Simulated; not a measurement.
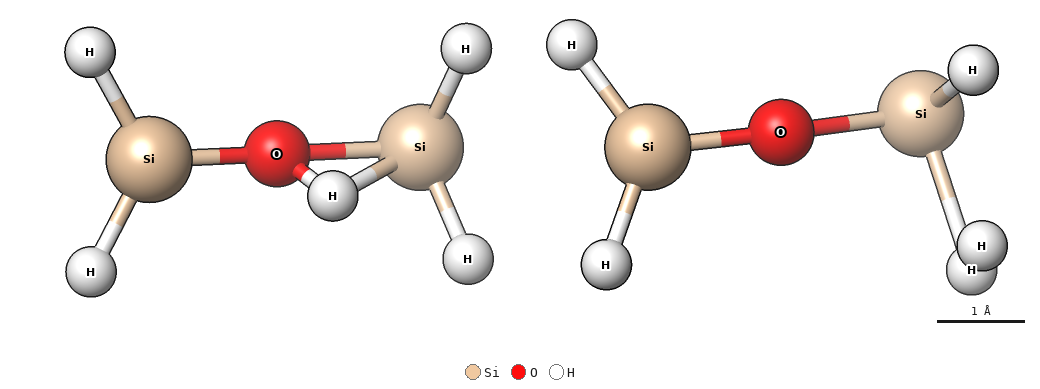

Two geometries of Si₂H₅O (charge +1), drawn at one scale. One is the start of a relaxation, the other its converged end. The picture is a ball-and-stick view, seen face on.

The calculation used an electronic-structure code, RKS PBE-D4/def2-SVP. Settings: force threshold 0.03 eV/Å; at most 250 steps.

**Which of the two is the end point?**

The right one is the relaxed one. Over 29 accepted moves (30 points after the start) the energy falls by 361.8 kJ/mol. The largest force component goes from 5.7 to 0.024 eV/Å. The line search rejected the trial step at point 25 of the run, counted from 0. The atom that moves furthest after the best rigid fit is an H atom (1.61 Å). By element the largest moves are H 1.61 Å, Si 0.49 Å, O 0.32 Å. Near-neighbour distances that change, for instance: H–Si 2.180 → 4.052 Å, H–O 0.970 → 2.723 Å, H–H 1.821 → 0.805 Å, H–Si 1.513 → 2.063 Å. New bonds form, among them: H–H (1.82 → 0.81 Å). Bonds break, among them: H–O (0.97 → 2.72 Å). Among the angles between lasting bonds that change: O–Si–H 104.7° → 93.6°, Si–O–Si 179.4° → 168.7°. The run took 35 s on 2 threads of Arm Neoverse V1, with other jobs on the host.
